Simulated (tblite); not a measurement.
C₆H₉P: geometry relaxation

C₆H₉P, SMILES C#CP(C)C(=C)C, computed with GFN2-xTB geometry optimisation, gas phase (tblite 0.8.0).

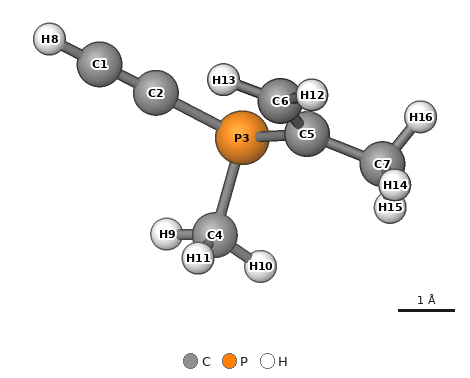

Figure 1. The structure as given in the input (ball-and-stick view, seen at a tilt; atoms are numbered from 1 in the order of the input).

Results in brief

```csv
quantity,value
outcome,converged
total energy,−539.8004 eV
hardware,"1 CPU thread, shared host"
peak memory,0.18 GiB
```

Input
```
{"job": {"kind": "relax", "xc": "GFN2-xTB", "basis": "xTB"}, "charge": 0, "multiplicity": 1}
C     -1.584800     2.839900     0.207400
C     -1.218100     1.756200    -0.157600
P     -0.642600     0.085300    -0.669400
C     -1.912700    -1.078300     0.060500
C      1.020300    -0.212900     0.083200
C      1.485800     0.795200     0.839000
C      1.777800    -1.457900    -0.157400
H     -1.908000     3.804700     0.534900
H     -2.896200    -0.701700    -0.188700
H     -1.756100    -2.108900    -0.286400
H     -1.780500    -0.990500     1.167400
H      2.433200     0.758800     1.335700
H      0.868900     1.699800     0.979000
H      2.347400    -1.635900     0.804300
H      1.172300    -2.325800    -0.420700
H      2.585800    -1.219000    -0.875100
```

The first line tells a small driver script what to run in tblite; the rest is the geometry in Å.

Launch command:
```bash
OMP_NUM_THREADS=1 python <driver script> task.json out
```

Log
```
step      E/eV     max force
  0    -539.10388    2.316
  1    -539.30230    3.261
  2    -539.40988    2.703
  3    -539.53611    0.911
  4    -539.58877    0.756
  5    -539.61301    0.586
  6    -539.64206    0.394
  7    -539.66857    0.427
  8    -539.68438    0.309
  9    -539.69688    0.262
 10    -539.70509    0.250
 11    -539.71217    0.235
 12    -539.71846    0.197
 13    -539.72494    0.191
 14    -539.73189    0.286
 15    -539.73866    0.297
 16    -539.74450    0.202
 17    -539.74937    0.174
 18    -539.75337    0.146
 19    -539.75640    0.137
 20    -539.75863    0.132
 21    -539.76073    0.131
 22    -539.76314    0.128
 23    -539.76558    0.139
 24    -539.76754    0.113
 25    -539.76906    0.110
 26    -539.77069    0.122
 27    -539.77300    0.152
 28    -539.77565    0.152
 29    -539.77771    0.101
 30    -539.77917    0.112
 31    -539.78042    0.096
 32    -539.78158    0.112
 33    -539.78264    0.086
 34    -539.78334    0.054
 35    -539.78372    0.046
 36    -539.78399    0.038
 37    -539.78426    0.037
 38    -539.78449    0.038
 39    -539.78464    0.026
 40    -539.78473    0.022
 41    -539.78482    0.026
 42    -539.78496    0.041
 43    -539.78518    0.050
 44    -539.78547    0.046
 45    -539.78575    0.044
 46    -539.78595    0.054
 47    -539.78616    0.055
 48    -539.78647    0.053
 49    -539.78695    0.062
 50    -539.78755    0.066
 51    -539.78815    0.061
 52    -539.78869    0.083
 53    -539.78918    0.077
 54    -539.78957    0.044
 55    -539.78983    0.040
 56    -539.79000    0.036
 57    -539.79021    0.045
 58    -539.79054    0.052
 59    -539.79093    0.063
 60    -539.79127    0.052
 61    -539.79143    0.052
 62    -539.79171    0.058
 63    -539.79195    0.048
 64    -539.79241    0.039
 65    -539.79264    0.043
 66    -539.79289    0.047
 67    -539.79319    0.053
 68    -539.79354    0.040
 69    -539.79378    0.035
 70    -539.79396    0.037
 71    -539.79420    0.045
 72    -539.79463    0.064
 73    -539.79528    0.062
 74    -539.79599    0.057
 75    -539.79635    0.105
 76    -539.79578    0.179
 77    -539.79716    0.060
 78    -539.79748    0.055
 79    -539.79828    0.092
 80    -539.79863    0.023
 81    -539.79871    0.023
 82    -539.79881    0.020
 83    -539.79888    0.021
 84    -539.79900    0.017
 85    -539.79907    0.021
 86    -539.79911    0.022
 87    -539.79916    0.019
 88    -539.79924    0.018
 89    -539.79931    0.017
 90    -539.79936    0.014
 91    -539.79940    0.015
 92    -539.79944    0.017
 93    -539.79953    0.033
 94    -539.79967    0.048
 95    -539.79983    0.045
 96    -539.79994    0.023
 97    -539.80001    0.020
 98    -539.80006    0.020
 99    -539.80014    0.036
100    -539.80025    0.038
101    -539.80032    0.022
102    -539.80035    0.011
103    -539.80036    0.009
```

Trajectory as extended XYZ (Å, eV, eV/Å), 7 of the 104 frames kept, from step=0 to step=103
```
16
Properties=species:S:1:pos:R:3:forces:R:3 step=0 energy=-539.10388
C    -1.5848    2.8399    0.2074   -0.2180   0.6260   0.2570
C    -1.2181    1.7562   -0.1576    0.6440  -1.8130   0.4320
P    -0.6426    0.0853   -0.6694   -0.3010   0.7390  -2.1360
C    -1.9127   -1.0783    0.0605    0.8640   0.4910   1.4960
C     1.0203   -0.2129    0.0832   -1.1880   1.4330   1.3780
C     1.4858    0.7952    0.8390   -0.8330   0.0640  -0.2940
C     1.7778   -1.4579   -0.1574    1.3710   0.1250   0.9630
H    -1.9080    3.8047    0.5349    0.1560  -0.5260  -0.3340
H    -2.8962   -0.7017   -0.1887   -0.0580  -0.0720  -0.2110
H    -1.7561   -2.1089   -0.2864   -0.0430   0.5040   0.1290
H    -1.7805   -0.9905    1.1674   -0.2990  -0.4640  -0.5620
H     2.4332    0.7588    1.3357    0.3190   0.0730  -0.0190
H     0.8689    1.6998    0.9790    0.5900  -0.6270  -0.0080
H     2.3474   -1.6359    0.8043   -0.6420  -0.3140  -0.8770
H     1.1723   -2.3258   -0.4207    0.2560   0.2790  -0.1140
H     2.5858   -1.2190   -0.8751   -0.6180  -0.5170  -0.1000
16
Properties=species:S:1:pos:R:3:forces:R:3 step=17 energy=-539.74937
C    -1.5494    2.6887    0.1755   -0.0330   0.0540  -0.0210
C    -1.1557    1.5991   -0.1442   -0.0520   0.0100  -0.0200
P    -0.6023    0.0755   -0.8359    0.0470   0.0180  -0.1670
C    -1.7914   -1.0248    0.0763   -0.0340   0.0210   0.0250
C     0.9321   -0.1269    0.1521    0.0680  -0.0320  -0.0080
C     1.4536    0.8363    0.8959   -0.0270   0.0860   0.0550
C     1.6922   -1.3868   -0.1192    0.0190  -0.0680  -0.0350
H    -1.8825    3.6321    0.4923   -0.0380   0.0550   0.0450
H    -2.7922   -0.6931   -0.1916   -0.0740  -0.0050  -0.0370
H    -1.6863   -2.0637   -0.2295    0.1010   0.0070   0.0050
H    -1.6717   -0.9346    1.1512    0.0620  -0.0300   0.1270
H     2.4168    0.7297    1.3701   -0.0210  -0.0440   0.0420
H     0.9399    1.7647    1.0525   -0.0270   0.1470   0.0520
H     2.2574   -1.6899    0.7576    0.0160  -0.0620   0.0460
H     1.0322   -2.1949   -0.4216   -0.0380  -0.0840  -0.0120
H     2.3997   -1.2024   -0.9256    0.0300  -0.0740  -0.0970
16
Properties=species:S:1:pos:R:3:forces:R:3 step=34 energy=-539.78334
C    -1.5939    2.7106    0.1527    0.0000   0.0110   0.0080
C    -1.1536    1.6469   -0.1945   -0.0170   0.0010   0.0180
P    -0.5804    0.1283   -0.8912    0.0380   0.0110  -0.0340
C    -1.7023   -0.9930    0.0854    0.0020  -0.0180  -0.0040
C     0.9471   -0.1050    0.1140    0.0040  -0.0080  -0.0150
C     1.4311    0.8232    0.9258   -0.0190  -0.0150  -0.0020
C     1.6458   -1.4079   -0.1420   -0.0190   0.0010   0.0120
H    -1.9581    3.6291    0.5106   -0.0190   0.0220  -0.0100
H    -2.7331   -0.7512   -0.1672   -0.0040   0.0060  -0.0030
H    -1.5139   -2.0280   -0.1922   -0.0010  -0.0340  -0.0070
H    -1.5504   -0.8714    1.1563   -0.0030   0.0330   0.0150
H     2.3428    0.6674    1.4837   -0.0190   0.0150  -0.0230
H     0.9324    1.7683    1.0602    0.0380   0.0010   0.0380
H     2.2256   -1.7101    0.7282    0.0280  -0.0070  -0.0340
H     0.9304   -2.1936   -0.3815    0.0220  -0.0170   0.0060
H     2.3228   -1.3046   -0.9921   -0.0310   0.0000   0.0340
16
Properties=species:S:1:pos:R:3:forces:R:3 step=52 energy=-539.78869
C    -1.6317    2.7213    0.1328    0.0330   0.0000   0.0100
C    -1.1560    1.6625   -0.1827   -0.0070  -0.0050   0.0100
P    -0.5734    0.1473   -0.8817    0.0810   0.0110  -0.0120
C    -1.7008   -0.9813    0.0788    0.0220   0.0120  -0.0120
C     0.9499   -0.1079    0.1271   -0.0050  -0.0370   0.0200
C     1.4480    0.7960    0.9573   -0.0090   0.0210  -0.0140
C     1.6438   -1.4098   -0.1466    0.0010   0.0020  -0.0220
H    -2.0152    3.6406    0.4689   -0.0130   0.0050  -0.0020
H    -2.7272   -0.7699   -0.2161   -0.0020  -0.0040   0.0220
H    -1.4755   -2.0172   -0.1680   -0.0150  -0.0130   0.0090
H    -1.5828   -0.8233    1.1496   -0.0340  -0.0070   0.0050
H     2.3647    0.6145    1.4984   -0.0120   0.0050   0.0070
H     0.9739    1.7478    1.1235   -0.0290   0.0160  -0.0020
H     2.3111   -1.6744    0.6728   -0.0240   0.0050  -0.0470
H     0.9283   -2.2171   -0.2993    0.0120   0.0010   0.0300
H     2.2354   -1.3200   -1.0586    0.0020  -0.0100  -0.0030
16
Properties=species:S:1:pos:R:3:forces:R:3 step=69 energy=-539.79378
C    -1.6305    2.7212    0.1265    0.0190   0.0100   0.0030
C    -1.1356    1.6656   -0.1700   -0.0090   0.0010  -0.0200
P    -0.5470    0.1521   -0.8683   -0.0100  -0.0130  -0.0090
C    -1.7044   -0.9664    0.0700   -0.0040  -0.0080  -0.0040
C     0.9648   -0.1206    0.1499    0.0100   0.0030  -0.0060
C     1.4453    0.7826    0.9916   -0.0080  -0.0110  -0.0110
C     1.6567   -1.4145   -0.1595    0.0140  -0.0070  -0.0050
H    -2.0352    3.6387    0.4432    0.0050  -0.0040   0.0120
H    -2.7189   -0.7671   -0.2728    0.0070  -0.0040   0.0180
H    -1.4675   -2.0079   -0.1417   -0.0010   0.0110   0.0000
H    -1.6391   -0.7842    1.1421   -0.0010  -0.0050  -0.0160
H     2.3606    0.6199    1.5412   -0.0220  -0.0160  -0.0120
H     0.9436    1.7213    1.1596    0.0120  -0.0050   0.0150
H     2.4330   -1.6344    0.5710   -0.0150   0.0270   0.0040
H     0.9474   -2.2425   -0.1804    0.0240   0.0180   0.0180
H     2.1192   -1.3547   -1.1464   -0.0220   0.0040   0.0130
16
Properties=species:S:1:pos:R:3:forces:R:3 step=86 energy=-539.79911
C    -1.5922    2.7226    0.1272   -0.0010   0.0010  -0.0030
C    -1.1248    1.6654   -0.2049   -0.0060  -0.0010   0.0070
P    -0.5450    0.1438   -0.8944   -0.0030   0.0040   0.0010
C    -1.7119   -0.9584    0.0515    0.0020  -0.0010   0.0020
C     0.9563   -0.1243    0.1431    0.0040   0.0050  -0.0060
C     1.4043    0.7608    1.0203    0.0130   0.0090  -0.0160
C     1.6744   -1.4030   -0.1660   -0.0070  -0.0010   0.0020
H    -1.9835    3.6374    0.4672    0.0070   0.0050  -0.0050
H    -2.7245   -0.7705   -0.3020    0.0040  -0.0070  -0.0040
H    -1.4665   -2.0025   -0.1346   -0.0040   0.0030  -0.0070
H    -1.6578   -0.7510    1.1192    0.0060  -0.0140   0.0050
H     2.3118    0.5906    1.5798   -0.0040  -0.0020   0.0060
H     0.8913    1.6889    1.2080   -0.0030  -0.0030   0.0060
H     2.5633   -1.5093    0.4523    0.0020  -0.0030  -0.0020
H     1.0262   -2.2625    0.0046   -0.0060  -0.0050   0.0080
H     1.9711   -1.4191   -1.2153   -0.0050   0.0100   0.0050
16
Properties=species:S:1:pos:R:3:forces:R:3 step=103 energy=-539.80036
C    -1.5763    2.7404    0.1238   -0.0040  -0.0020   0.0010
C    -1.1364    1.6660   -0.1910    0.0020   0.0010   0.0010
P    -0.5523    0.1497   -0.8874    0.0010   0.0050   0.0020
C    -1.7057   -0.9791    0.0430    0.0000   0.0000   0.0000
C     0.9499   -0.1163    0.1485    0.0030   0.0020  -0.0010
C     1.4020    0.7698    1.0226    0.0000   0.0000   0.0010
C     1.6627   -1.3980   -0.1595    0.0030  -0.0020  -0.0010
H    -1.9491    3.6665    0.4540   -0.0020  -0.0030   0.0010
H    -2.7231   -0.7841   -0.2919    0.0010  -0.0010  -0.0010
H    -1.4600   -2.0159   -0.1804   -0.0050   0.0000  -0.0070
H    -1.6374   -0.8086    1.1164    0.0020   0.0040   0.0020
H     2.3082    0.5975    1.5835    0.0010  -0.0010  -0.0030
H     0.8896    1.6979    1.2123    0.0000   0.0010  -0.0020
H     2.5703   -1.4912    0.4336   -0.0020  -0.0050  -0.0030
H     1.0229   -2.2567    0.0454    0.0020   0.0060   0.0060
H     1.9272   -1.4290   -1.2170    0.0000  -0.0040   0.0040
```

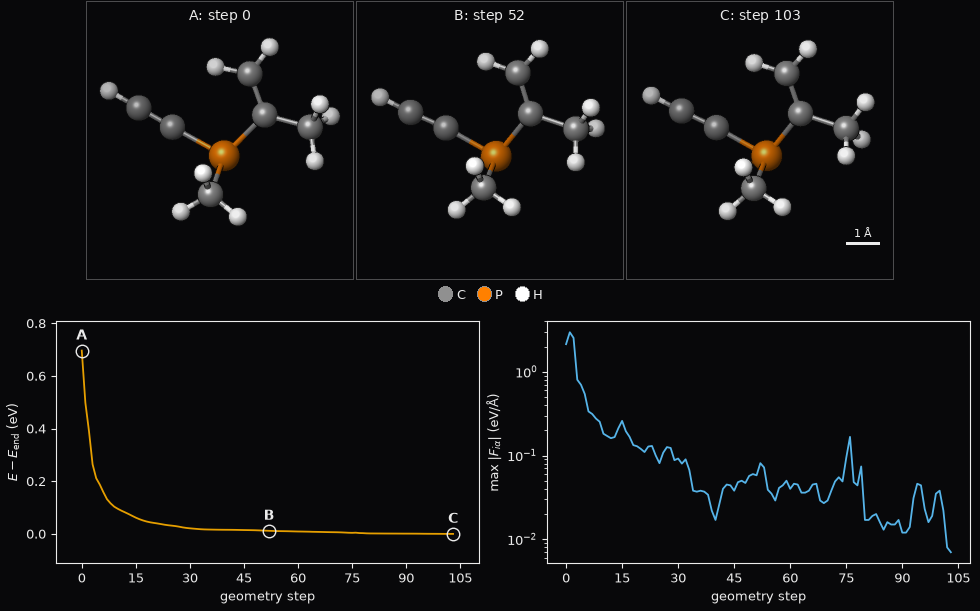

Figure 2. Frames of the relaxation (ball-and-stick view, seen at a tilt) above the curves, on which the letters mark them (steps are counted from 0).

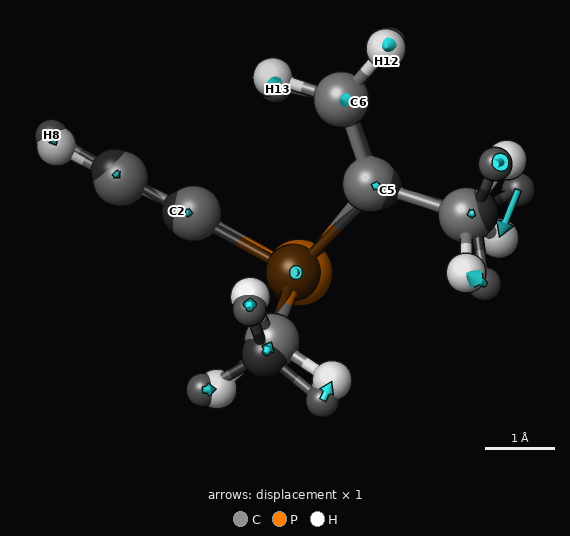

Figure 3. Start (faint) and end (solid) with the displacements as teal arrows, at true length (ball-and-stick view, seen at a tilt). The two geometries are laid on each other by the best rigid fit. The atom that moves furthest after the best rigid fit is H16 (0.77 Å). By element the largest moves are H 0.77 Å, P 0.24 Å, C 0.23 Å. Among the contacts that change: C2–P3 1.840 → 1.768 Å, C7–H14 1.132 → 1.088 Å, C4–H11 1.118 → 1.089 Å, C6–H13 1.104 → 1.077 Å. Among the angles that change: C4–P3–C5 110.6° → 97.8°, P3–C5–C7 122.1° → 113.3°, P3–C5–C6 114.8° → 123.5°. Over 103 geometry steps the energy falls by 0.696 eV. The largest force component goes from 2.1 to 0.007 eV/Å. (Atoms are counted from 1 in the order of the input.)

The GFN2-xTB geometry optimisation behind this (16 atoms in its input) took 0.5 s on one thread of Arm Neoverse V2. The machine was shared, so the time is rough.
